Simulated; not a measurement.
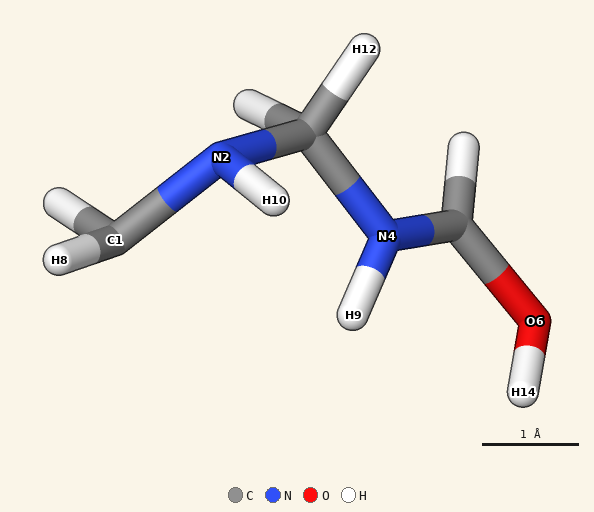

**Figure 1.** The input geometry (stick view, seen at a tilt; atoms are numbered from 1 in the order of the input). Bond lengths as drawn: C–H 1.05 to 1.14 Å, C–N 1.22 to 1.46 Å, C–O 1.36 Å, H–N 1.00 to 1.04 Å and H–O 1.00 Å.

**Geometry relaxation, with input and output: C₃H₈N₂O (part 1 of 2)**

System: C₃H₈N₂O.
Method: RKS LDA/def2-SVP.

It belongs to a series of runs on one base structure; here: end point B relaxed. Figures and captions count atoms from 1; the log counts them from 0 in places.

Input file
```yaml
crystal:
  periodic: [false, false, false]
  atoms:
    - { symbol: C, position_ang: [-0.4866, -1.6058, 1.2652] }
    - { symbol: "N", position_ang: [-0.2052, -1.5517, -0.1657] }
    - { symbol: C, position_ang: [0.5717, -0.3914, -0.528] }
    - { symbol: "N", position_ang: [-0.1484, 0.8163, -0.5217] }
    - { symbol: C, position_ang: [0.4698, 1.8507, -0.7379] }
    - { symbol: O, position_ang: [-0.1722, 3.0445, -0.747] }
    - { symbol: H, position_ang: [0.3936, -1.6171, 1.8755] }
    - { symbol: H, position_ang: [-1.1017, -2.4286, 1.4678] }
    - { symbol: H, position_ang: [-1.06729, 0.61402, -0.07862] }
    - { symbol: H, position_ang: [-1.0632, -1.467, -0.6757] }
    - { symbol: H, position_ang: [1.452, -0.2998, 0.1862] }
    - { symbol: H, position_ang: [1.0252, -0.5531, -1.5042] }
    - { symbol: H, position_ang: [1.5033, 1.9802, -0.8996] }
    - { symbol: H, position_ang: [-1.1407, 2.8565, -0.5765] }
basis:
  gaussian: { orbitals: def2-SVP }
hamiltonian:
  xc: lda
relax:
  f_tol: 0.02
  max_steps: 50
output:
  orbitals: {}
```

Launched with:
```bash
dft run input.yaml --threads 2 --pin off --max-ram 3072MiB --backend cpu --events-out ev --progress --plain --runs-dir out
```

Output
```
The last accepted step is kept in [file] (removed where the run ends without a failure and the disk answers)
Engine: dft, x86_64-unknown-linux-gnu
Functional definition: SPW92
  exchange = slater_x
  correlation = pw_c
1425 factors; their error is unknown
mean field evaluation 1: about -8170.5796 eV, gradient 8.2e1 eV
mean field evaluation 2: about -7921.7869 eV, gradient 2.2e2 eV
mean field evaluation 4: about -8183.7336 eV, gradient 4.1e1 eV
mean field evaluation 8: about -8187.9800 eV, gradient 1.4e1 eV
mean field evaluation 16: about -8188.5397 eV, gradient 3.0e-4 eV
mean field -8188.53972606 eV, -300.9232845412 hartree, gradient 9.6e-6 eV, S^2 0.000000; 1 other end points of the search recorded, 0 dependent functions left out
the calculation of the forces begins
reference -8188.53975714 eV, -300.9232856834 hartree; 24, 24 occupied and 100, 100 virtual orbitals, 1425 factors
relax step   1: F+E_penalty+E_count = -8188.53972606 eV  Δ(F+E_penalty+E_count) = +0.000e0 eV  max|allowed force component| = 7.339e0 eV/Å  Δτ_max = 0.0000 Å  (96 SCF iters, accepted)
these checks for a lower state are left out or cut short: starts, cluster_reference, orbital_swaps, neighbouring_geometries, increment
1425 factors; their error is unknown
mean field evaluation 32: about -8189.5673 eV, gradient 1.7e-3 eV
mean field -8189.56725047 eV, -300.9610453666 hartree, gradient 1.9e-5 eV, S^2 0.000000; 1 other end points of the search recorded, 0 dependent functions left out
[... from here on the field's lines of each further geometry are left out, up to the last ...]
relax step   2: F+E_penalty+E_count = -8189.56725047 eV  Δ(F+E_penalty+E_count) = -1.028e0 eV  max|allowed force component| = 2.217e0 eV/Å  Δτ_max = 0.1947 Å  (71 SCF iters, accepted)
relax step   3: F+E_penalty+E_count = -8189.97419475 eV  Δ(F+E_penalty+E_count) = -4.069e-1 eV  max|allowed force component| = 7.131e-1 eV/Å  Δτ_max = 0.1950 Å  (79 SCF iters, accepted)
relax step   4: F+E_penalty+E_count = -8190.26012011 eV  Δ(F+E_penalty+E_count) = -2.859e-1 eV  max|allowed force component| = 8.531e-1 eV/Å  Δτ_max = 0.1950 Å  (52 SCF iters, accepted)
relax step   5: F+E_penalty+E_count = -8190.56492827 eV  Δ(F+E_penalty+E_count) = -3.048e-1 eV  max|allowed force component| = 1.062e0 eV/Å  Δτ_max = 0.1949 Å  (34 SCF iters, accepted)
relax step   6: F+E_penalty+E_count = -8190.98626603 eV  Δ(F+E_penalty+E_count) = -4.213e-1 eV  max|allowed force component| = 1.615e0 eV/Å  Δτ_max = 0.1920 Å  (38 SCF iters, accepted)
relax step   7: F+E_penalty+E_count = -8191.58264421 eV  Δ(F+E_penalty+E_count) = -5.964e-1 eV  max|allowed force component| = 2.096e0 eV/Å  Δτ_max = 0.1931 Å  (39 SCF iters, accepted)
relax step   8: F+E_penalty+E_count = -8192.23065012 eV  Δ(F+E_penalty+E_count) = -6.480e-1 eV  max|allowed force component| = 1.777e0 eV/Å  Δτ_max = 0.1941 Å  (38 SCF iters, accepted)
relax step   9: F+E_penalty+E_count = -8192.35959975 eV  Δ(F+E_penalty+E_count) = -1.289e-1 eV  max|allowed force component| = 1.694e0 eV/Å  Δτ_max = 0.2000 Å  (37 SCF iters, accepted)
relax step  10: F+E_penalty+E_count = -8192.65267651 eV  Δ(F+E_penalty+E_count) = -2.931e-1 eV  max|allowed force component| = 1.645e0 eV/Å  Δτ_max = 0.1965 Å  (31 SCF iters, accepted)
relax step  11: F+E_penalty+E_count = -8192.76711933 eV  Δ(F+E_penalty+E_count) = -1.144e-1 eV  max|allowed force component| = 7.314e-1 eV/Å  Δτ_max = 0.1995 Å  (30 SCF iters, accepted)
relax step  12: F+E_penalty+E_count = -8192.78917322 eV  Δ(F+E_penalty+E_count) = -2.205e-2 eV  max|allowed force component| = 5.278e-1 eV/Å  Δτ_max = 0.1067 Å  (31 SCF iters, accepted)
relax step  13: F+E_penalty+E_count = -8192.82294185 eV  Δ(F+E_penalty+E_count) = -3.377e-2 eV  max|allowed force component| = 2.194e-1 eV/Å  Δτ_max = 0.1984 Å  (29 SCF iters, accepted)
relax step  14: F+E_penalty+E_count = -8192.84208411 eV  Δ(F+E_penalty+E_count) = -1.914e-2 eV  max|allowed force component| = 1.902e-1 eV/Å  Δτ_max = 0.2000 Å  (30 SCF iters, accepted)
relax step  15: F+E_penalty+E_count = -8192.84875976 eV  Δ(F+E_penalty+E_count) = -6.676e-3 eV  max|allowed force component| = 2.875e-1 eV/Å  Δτ_max = 0.1403 Å  (29 SCF iters, accepted)
relax step  16: F+E_penalty+E_count = -8192.85310214 eV  Δ(F+E_penalty+E_count) = -4.342e-3 eV  max|allowed force component| = 4.624e-1 eV/Å  Δτ_max = 0.1512 Å  (30 SCF iters, accepted)
relax step  17: F+E_penalty+E_count = -8192.86134677 eV  Δ(F+E_penalty+E_count) = -8.245e-3 eV  max|allowed force component| = 1.865e-1 eV/Å  Δτ_max = 0.0655 Å  (31 SCF iters, accepted)
relax step  18: F+E_penalty+E_count = -8192.85442133 eV  Δ(F+E_penalty+E_count) = +6.925e-3 eV  max|allowed force component| = 3.740e-1 eV/Å  Δτ_max = 0.0481 Å  (31 SCF iters, rejected (line search))
relax step  19: F+E_penalty+E_count = -8192.86280628 eV  Δ(F+E_penalty+E_count) = -1.460e-3 eV  max|allowed force component| = 7.785e-2 eV/Å  Δτ_max = 0.0234 Å  (33 SCF iters, accepted)
relax step  20: F+E_penalty+E_count = -8192.86340861 eV  Δ(F+E_penalty+E_count) = -6.023e-4 eV  max|allowed force component| = 3.397e-2 eV/Å  Δτ_max = 0.0611 Å  (31 SCF iters, accepted)
relax step  21: F+E_penalty+E_count = -8192.86402516 eV  Δ(F+E_penalty+E_count) = -6.166e-4 eV  max|allowed force component| = 1.763e-2 eV/Å  Δτ_max = 0.0216 Å  (32 SCF iters, accepted)
relax step  22: F+E_penalty+E_count = -8192.86421369 eV  Δ(F+E_penalty+E_count) = -1.885e-4 eV  max|allowed force component| = 2.386e-2 eV/Å  Δτ_max = 0.0269 Å  (32 SCF iters, accepted)
the calculation of the forces begins
reference -8192.86433454 eV, -301.0822109714 hartree; 24, 24 occupied and 100, 100 virtual orbitals, 1425 factors
relax step  23: F+E_penalty+E_count = -8192.86430174 eV  Δ(F+E_penalty+E_count) = -8.805e-5 eV  max|allowed force component| = 1.970e-2 eV/Å  Δτ_max = 0.0164 Å  (32 SCF iters, accepted)
1425 factors; their error is unknown
mean field evaluation 224: about -8192.8643 eV, gradient 7.1e-2 eV
```

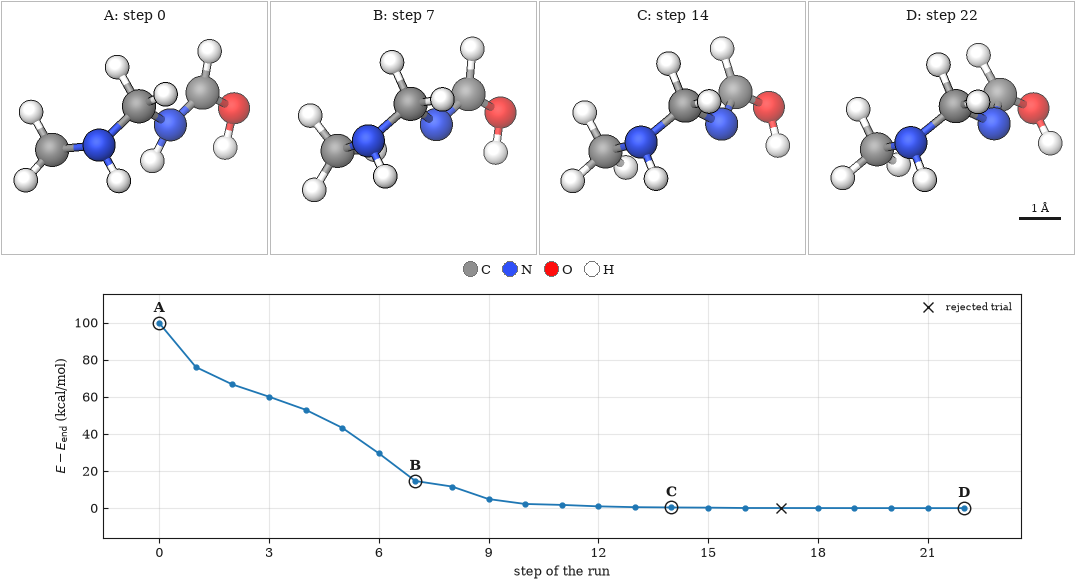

**Figure 2.** Frames of the relaxation (ball-and-stick view, seen at a tilt) above the curves, on which the letters mark them (the first geometry is step 0 here and step 1 in the log).

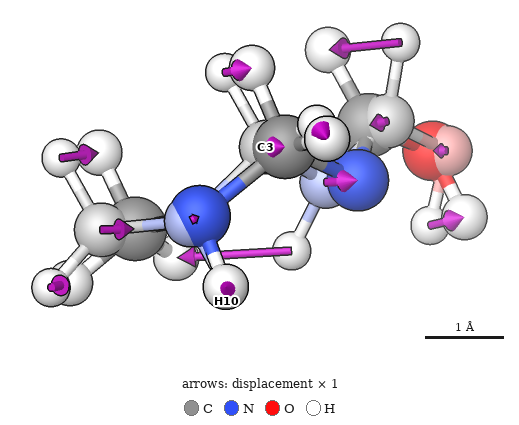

**Figure 3.** Start (faint) and end (solid) with the displacements as pink arrows, at true length (ball-and-stick view, seen at a tilt). The two geometries are laid on each other by the best rigid fit. The atom that moves furthest after the best rigid fit is H9 (1.50 Å). Largest moves by element: H 1.50 Å, N 0.55 Å, C 0.51 Å, O 0.21 Å. Among the contacts that change: N4–H9 1.040 → 2.689 Å, C1–H9 2.659 → 1.123 Å, C5–H13 1.054 → 1.120 Å, C1–H8 1.047 → 1.111 Å. New bonds form: C1–H9 (2.66 → 1.12 Å). Bonds break: N4–H9 (1.04 → 2.69 Å). Among the angles that change: C3–N2–H10 105.4° → 110.1°, H7–C1–H8 111.4° → 106.8°, N2–C1–H7 113.6° → 109.5°. After 22 geometry steps the energy has fallen by 99.7 kcal/mol. Largest force component: 7.3 eV/Å at the start, 0.02 eV/Å at the end. The line search rejected the trial step at point 17 (counted from 0) and went back. (Atoms are counted from 1 in the order of the input.)

```
mean field -8192.86430174 eV, -301.0822097660 hartree, gradient 1.6e-5 eV, S^2 0.000000; 1 other end points of the search recorded, 0 dependent functions left out
the calculation of the forces begins
reference -8192.86433454 eV, -301.0822109714 hartree; 24, 24 occupied and 100, 100 virtual orbitals, 1425 factors
Total energy: -8192.86433454 eV, -301.0822109714 hartree
Atom 0 at    -0.510824    -1.126558     1.110808 Å, force    -0.002470    -0.004825    -0.003055 eV/Å
Atom 1 at    -0.141378    -1.467256    -0.231574 Å, force    -0.000734     0.010007     0.003590 eV/Å
Atom 2 at     0.619164    -0.461420    -0.900453 Å, force    -0.007561     0.002977    -0.003111 eV/Å
Atom 3 at    -0.079966     0.784917    -1.070946 Å, force     0.018770     0.010751     0.010397 eV/Å
Atom 4 at     0.366005     1.815351    -0.487496 Å, force    -0.004347    -0.019697    -0.008114 eV/Å
Atom 5 at    -0.224524     3.002009    -0.561026 Å, force    -0.010035     0.001524    -0.004143 eV/Å
Atom 6 at     0.408690    -0.992859     1.727441 Å, force    -0.001272     0.000604     0.000393 eV/Å
Atom 7 at    -1.091279    -1.952078     1.575022 Å, force     0.002077     0.001821    -0.001305 eV/Å
Atom 8 at    -1.110308    -0.182647     1.216803 Å, force     0.001135    -0.002008     0.001177 eV/Å
Atom 9 at    -0.966714    -1.718041    -0.791820 Å, force    -0.000257    -0.001089    -0.000729 eV/Å
Atom 10 at     1.575531    -0.316779    -0.323117 Å, force     0.002032     0.001657    -0.001703 eV/Å
Atom 11 at     0.905974    -0.846216    -1.907096 Å, force    -0.001874    -0.002246     0.003232 eV/Å
Atom 12 at     1.295523     1.849994     0.135973 Å, force    -0.003646     0.001310    -0.002755 eV/Å
Atom 13 at    -1.015584     2.859302    -1.132737 Å, force     0.008181    -0.000786     0.006126 eV/Å
Dipole moment:    -0.128157     0.053718    -0.013046 e Å
```

Trajectory as extended XYZ (Å, eV, eV/Å), 15 of the 23 frames kept, from step=1 to step=23
```
14
Properties=species:S:1:pos:R:3:forces:R:3 step=1 energy=-8188.53973
C    -0.4866   -1.6058    1.2652   -0.0852   2.2065  -2.6688
N    -0.2052   -1.5517   -0.1657    1.7963   0.6542   1.3062
C     0.5717   -0.3914   -0.5280    0.8909  -2.4967   0.8980
N    -0.1484    0.8163   -0.5217   -2.9955  -6.0295   1.2930
C     0.4698    1.8507   -0.7379    0.0970   7.3392  -0.7753
O    -0.1722    3.0445   -0.7470   -0.8470  -0.2881  -0.2770
H     0.3936   -1.6171    1.8755    1.2887   0.2839   0.6031
H    -1.1017   -2.4286    1.4678   -1.6361  -1.6474   0.5547
H    -1.0673    0.6140   -0.0786   -0.2038   0.6068   1.1583
H    -1.0632   -1.4670   -0.6757   -1.1749  -0.4263  -0.8455
H     1.4520   -0.2998    0.1862   -0.2628  -0.2115  -0.1624
H     1.0252   -0.5531   -1.5042    0.2003  -0.1261  -0.9462
H     1.5033    1.9802   -0.8996    2.0069  -0.2532   0.0409
H    -1.1407    2.8565   -0.5765    0.9253   0.3882  -0.1789
14
Properties=species:S:1:pos:R:3:forces:R:3 step=3 energy=-8189.97419
C    -0.5382   -1.5006    1.1698    0.0676   0.1565  -0.4137
N    -0.1471   -1.5948   -0.1932   -0.3580   0.1499   0.1856
C     0.6292   -0.4689   -0.5526    0.1215  -0.2433  -0.0892
N    -0.1475    0.7514   -0.4141    0.1484   0.2994  -0.3546
C     0.4244    1.9001   -0.7148   -0.3907   0.1973   0.2938
O    -0.2406    3.0615   -0.8239    0.1252  -0.2831  -0.1452
H     0.3588   -1.4710    1.8355   -0.1160   0.1905  -0.0704
H    -1.2277   -2.3230    1.4650   -0.1351   0.3232  -0.0338
H    -0.9462    0.5699    0.2867    0.3916  -0.4035   0.7131
H    -0.9969   -1.6142   -0.7900    0.2908  -0.2629  -0.0675
H     1.5109   -0.4035    0.1410    0.1108  -0.1673  -0.0735
H     1.0105   -0.5635   -1.5939   -0.0537   0.0818  -0.0227
H     1.5190    2.0102   -0.8475   -0.0137  -0.0828   0.1338
H    -1.1783    2.8943   -0.6083   -0.1885   0.0442  -0.0558
14
Properties=species:S:1:pos:R:3:forces:R:3 step=4 energy=-8190.26012
C    -0.5551   -1.4438    1.1350    0.0209   0.1898  -0.0202
N    -0.1412   -1.5939   -0.2039   -0.2767  -0.0504  -0.0487
C     0.6466   -0.4838   -0.5754    0.0163   0.1060  -0.0811
N    -0.1449    0.7318   -0.4024    0.1647   0.8531  -0.2276
C     0.4054    1.9000   -0.6777   -0.0661  -0.6231   0.1861
O    -0.2653    3.0457   -0.8333    0.0924  -0.0993  -0.0357
H     0.3301   -1.4116    1.8200   -0.1590   0.1491  -0.0974
H    -1.2783   -2.2320    1.4553   -0.0567   0.4307  -0.0914
H    -0.8383    0.4998    0.4332    0.2727  -0.7375   0.5087
H    -0.9654   -1.6636   -0.8286    0.2339  -0.1557  -0.0242
H     1.5367   -0.4363    0.1092    0.1123  -0.1011  -0.0974
H     1.0030   -0.5563   -1.6256   -0.0302   0.0196  -0.0208
H     1.5050    2.0045   -0.8147   -0.1343   0.0730   0.1035
H    -1.2078    2.8870   -0.6315   -0.1901  -0.0544  -0.0539
14
Properties=species:S:1:pos:R:3:forces:R:3 step=6 energy=-8190.98627
C    -0.5627   -1.2779    1.0763   -0.2556   0.8485   0.1394
N    -0.1181   -1.5924   -0.2222    0.0657  -0.5385  -0.3612
C     0.6769   -0.4997   -0.6377   -0.0896   0.2286   0.1618
N    -0.1387    0.6946   -0.3833    0.6433   1.6096  -0.9590
C     0.3833    1.8681   -0.5973   -0.0834  -1.0163  -0.1203
O    -0.3029    2.9951   -0.7846   -0.0297   0.0395   0.2067
H     0.2913   -1.2939    1.7972   -0.0768  -0.0001  -0.0009
H    -1.4015   -1.9274    1.4343    0.1311   0.4550  -0.1288
H    -0.6904    0.2215    0.6345   -0.4521  -1.6152   1.1279
H    -0.9050   -1.7405   -0.8758    0.1252   0.0157   0.0969
H     1.6001   -0.4755    0.0067    0.0620   0.0156  -0.1536
H     0.9778   -0.5521   -1.7044   -0.0366  -0.0335  -0.0493
H     1.4823    2.0144   -0.7131   -0.0466   0.1578   0.0902
H    -1.2620    2.8134   -0.6708    0.0433  -0.1667  -0.0499
```

Timing: the LDA/def2-SVP relaxation behind this (14 atoms in its input) took 32 s of wall time on 2 threads of Intel Xeon Platinum 8488C (Sapphire Rapids), with a peak memory of 0.27 GiB. The host was shared, and the program was a development build.
